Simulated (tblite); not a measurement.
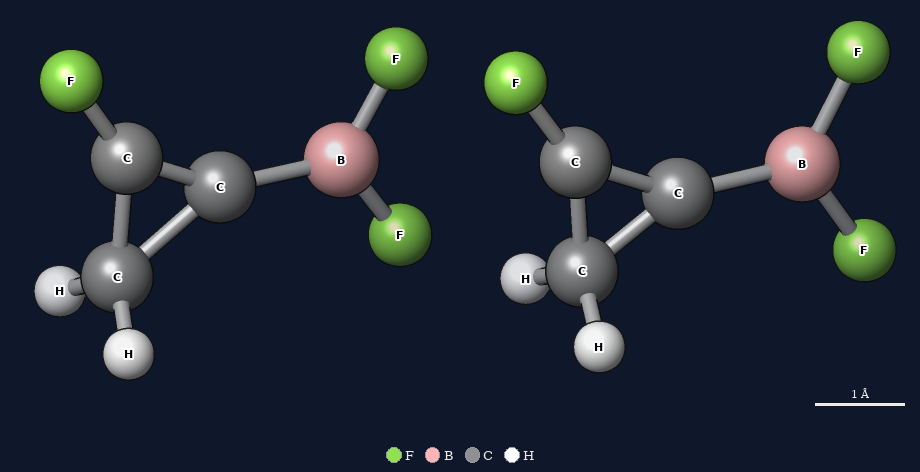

Two geometries of C3H2BF3, drawn at one scale. One is the start of a relaxation, the other its converged end. A ball-and-stick model, seen at a tilt.

Level of theory: GFN2-xTB geometry optimisation, gas phase (tblite). 

**Which of the two is the end point?**

The left one is the relaxed one. The atom that moves furthest after the best rigid fit is an F atom (0.21 Å). By element the largest moves are F 0.21 Å, H 0.16 Å, C 0.14 Å, B 0.06 Å. Near-neighbour distances that change, for instance: C–C 1.401 → 1.545 Å, B–F 1.459 → 1.318 Å, C–C 1.445 → 1.310 Å, C–C 1.392 → 1.469 Å. Among the angles between lasting bonds that change: C–C–C 62.3° → 51.4°, H–C–H 122.9° → 113.9°, C–C–C 59.1° → 67.3°. Over 27 geometry steps the energy falls by 1.802 eV.

Timing: the GFN2-xTB geometry optimisation behind this (9 atoms in its input) took 0.11 s of wall time on one thread of Arm Neoverse V1, with a peak memory of 0.18 GiB. The host was shared with other jobs, which can slow a run.
